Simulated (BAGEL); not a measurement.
# HF/def2-TZVP (density fitting with qzvpp-jkfit) run of BSiH5 (boranylsilane)

Aim: the vertical singlet–triplet gap of BSiH5 (boranylsilane) at HF/def2-TZVP (density fitting with qzvpp-jkfit), from 2 runs. 

The results are computed with BAGEL 1.2.2.

20 further runs of the same task are left out: 20 set aside as unsound or not needed.

## (1) The system as given

BSiH5: 7 atoms, total charge 0, spin state singlet. SMILES: `B[SiH3]`. The shape is that of a PBE0-D4/def2-TZVP optimisation.

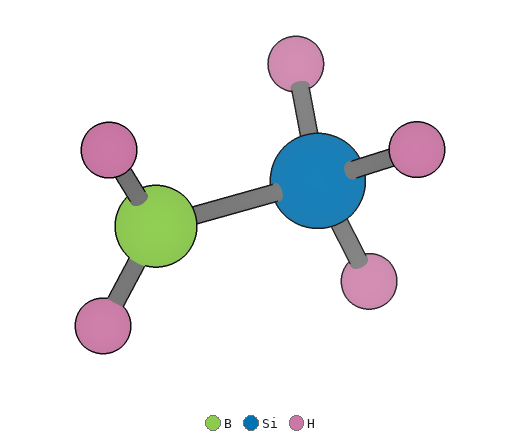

The structure, seen from a chosen angle (boron green, silicon blue, hydrogen pink).

## (2) The energy at HF/def2-TZVP (density fitting with qzvpp-jkfit)

input.json reads:

```json
{ "bagel": [

{
  "title": "molecule",
  "basis": "def2-tzvp.json",
  "df_basis": "qzvpp-jkfit",
  "angstrom": true,
  "geometry": [
    { "atom": "B", "xyz": [   -0.043200,   -1.189000,    0.204300 ] },
    { "atom": "Si", "xyz": [    0.089100,    0.785300,   -0.148500 ] },
    { "atom": "H", "xyz": [   -1.126000,   -1.690600,    0.290100 ] },
    { "atom": "H", "xyz": [    0.906400,   -1.902500,    0.335400 ] },
    { "atom": "H", "xyz": [   -0.616000,    1.093400,   -1.427200 ] },
    { "atom": "H", "xyz": [   -0.623600,    1.516700,    0.939600 ] },
    { "atom": "H", "xyz": [    1.474500,    1.318800,   -0.239500 ] }
  ]
},
{
  "title": "hf"
},
{
  "title": "print",
  "file": "orbitals.molden",
  "orbitals": true
}

]}
```

The basis set def2-TZVP is read from a file made from the Basis Set Exchange's data (not shown).

The run is started by

```sh
BAGEL_NUM_THREADS=1 BAGEL input.json > input.out
```

Output:

```text
* using 1 threads per process

  ===============================================================
  ===============================================================

  *** Geometry ***

  { "atom" : "B", "xyz" : [     -0.081636,     -2.246884,      0.386071 ] },
  { "atom" : "Si", "xyz" : [      0.168375,      1.484002,     -0.280624 ] },
  { "atom" : "H", "xyz" : [     -2.127832,     -3.194771,      0.548210 ] },
  { "atom" : "H", "xyz" : [      1.712848,     -3.595204,      0.633814 ] },
  { "atom" : "H", "xyz" : [     -1.164071,      2.066227,     -2.697017 ] },
  { "atom" : "H", "xyz" : [     -1.178433,      2.866148,      1.775587 ] },
  { "atom" : "H", "xyz" : [      2.786401,      2.492171,     -0.452589 ] },

  Number of auxiliary basis functions:      293

  Since a DF basis is specified, we compute 2- and 3-index integrals:
    o Being stored without compression. Storage requirement is 0.023 GB

  Number of basis functions:       98
  Number of electrons      :       24

    * METHOD: MOLECULE                             0.16

  *** RHF ***

  === Nuclear Repulsion ===
    47.5644489367

      * DIIS with orbital gradients will be used.

  === RHF iteration (def2-tzvp.json) ===
      0       -316.45008569          0.00981190           0.03
      1       -316.49550977          0.00303752           0.05
      2       -316.50051796          0.00048198           0.05
      3       -316.50066491          0.00015088           0.05
      4       -316.50068117          0.00002195           0.05
      5       -316.50068156          0.00000454           0.05
      6       -316.50068157          0.00000125           0.05
      7       -316.50068157          0.00000026           0.05
      8       -316.50068157          0.00000005           0.04
      9       -316.50068157          0.00000001           0.04
     10       -316.50068157          0.00000000           0.05
    * SCF iteration converged.

    * Permanent dipole moment:
           (   -0.029068,     0.189501,    -0.034073) a.u.

    * METHOD: HF                                   0.67

    * METHOD: PRINT                                0.03

  ===============================================================
```

It took 1.1 s on 1 thread of Intel Xeon Platinum 8488C (Sapphire Rapids), shared host.

## (3) The triplet, same level

job.json reads:

```json
{ "bagel" : [

{
  "title" : "molecule",
  "basis" : "def2-tzvp.json",
  "df_basis" : "qzvpp-jkfit",
  "angstrom" : true,
  "geometry" : [
    { "atom" : "B", "xyz" : [   -0.043200,   -1.189000,    0.204300 ] },
    { "atom" : "Si", "xyz" : [    0.089100,    0.785300,   -0.148500 ] },
    { "atom" : "H", "xyz" : [   -1.126000,   -1.690600,    0.290100 ] },
    { "atom" : "H", "xyz" : [    0.906400,   -1.902500,    0.335400 ] },
    { "atom" : "H", "xyz" : [   -0.616000,    1.093400,   -1.427200 ] },
    { "atom" : "H", "xyz" : [   -0.623600,    1.516700,    0.939600 ] },
    { "atom" : "H", "xyz" : [    1.474500,    1.318800,   -0.239500 ] }
  ]
},
{
  "title" : "uhf",
  "nopen" : 2
},
{
  "title" : "print",
  "file" : "orbitals.molden",
  "orbitals" : true
}

]}
```

The basis set def2-TZVP is read from a file made from the Basis Set Exchange's data (not shown).

The run is started by

```sh
BAGEL_NUM_THREADS=1 BAGEL job.json > job.out
```

Output:

```text
* using 1 threads per process

  ===============================================================
  ===============================================================

  *** Geometry ***

  { "atom" : "B", "xyz" : [     -0.081636,     -2.246884,      0.386071 ] },
  { "atom" : "Si", "xyz" : [      0.168375,      1.484002,     -0.280624 ] },
  { "atom" : "H", "xyz" : [     -2.127832,     -3.194771,      0.548210 ] },
  { "atom" : "H", "xyz" : [      1.712848,     -3.595204,      0.633814 ] },
  { "atom" : "H", "xyz" : [     -1.164071,      2.066227,     -2.697017 ] },
  { "atom" : "H", "xyz" : [     -1.178433,      2.866148,      1.775587 ] },
  { "atom" : "H", "xyz" : [      2.786401,      2.492171,     -0.452589 ] },

  Number of auxiliary basis functions:      293

  Since a DF basis is specified, we compute 2- and 3-index integrals:
    o Being stored without compression. Storage requirement is 0.023 GB

  Number of basis functions:       98
  Number of electrons      :       24

    * METHOD: MOLECULE                             0.17

  *** Open-shell HF ***

  === Nuclear Repulsion ===
    47.5644489367

      * DIIS with orbital gradients will be used.

  === UHF iteration (def2-tzvp.json) ===
      0       -316.31406350          0.01938773           0.10
      1       -316.37021285          0.00651511           0.08
      2       -316.37822346          0.00274925           0.06
      3       -316.38055905          0.00094712           0.07
      4       -316.38094012          0.00044050           0.09
      5       -316.38108216          0.00013266           0.09
      6       -316.38110369          0.00004194           0.10
      7       -316.38110638          0.00001513           0.10
      8       -316.38110672          0.00000822           0.10
      9       -316.38110682          0.00000460           0.10
     10       -316.38110685          0.00000239           0.11
     11       -316.38110685          0.00000104           0.10
     12       -316.38110686          0.00000049           0.10
     13       -316.38110686          0.00000021           0.10
     14       -316.38110686          0.00000007           0.11
     15       -316.38110686          0.00000004           0.11
     16       -316.38110686          0.00000003           0.10
     17       -316.38110686          0.00000001           0.10
     18       -316.38110686          0.00000001           0.10
    * SCF iteration converged.

    * S^2 (UHF) is 2.0126

    * Permanent dipole moment:
           (   -0.087693,    -0.763905,     0.136325) a.u.

    * METHOD: UHF                                  2.02

    * METHOD: PRINT                                0.03

  ===============================================================
```

Run time: 2.5 s. Hardware: 1 thread of Intel Xeon Platinum 8488C (Sapphire Rapids), shared host.

## (4) Results

At HF/def2-TZVP (density fitting with qzvpp-jkfit):

```
                                        quantity          value
                           singlet: total energy  -316.50068 Eh
                          singlet: dipole moment         0.49 D
                            singlet: HOMO energy      -11.41 eV
                            singlet: LUMO energy        1.06 eV
                          singlet: HOMO–LUMO gap       12.47 eV
                           triplet: total energy  -316.38111 Eh
                          triplet: dipole moment         1.98 D
                                   triplet: ⟨S²⟩          2.013
vertical energy of the triplet above the singlet       3.254 eV
```

At this shape the triplet lies 3.25 eV (75 kcal/mol) above the singlet.
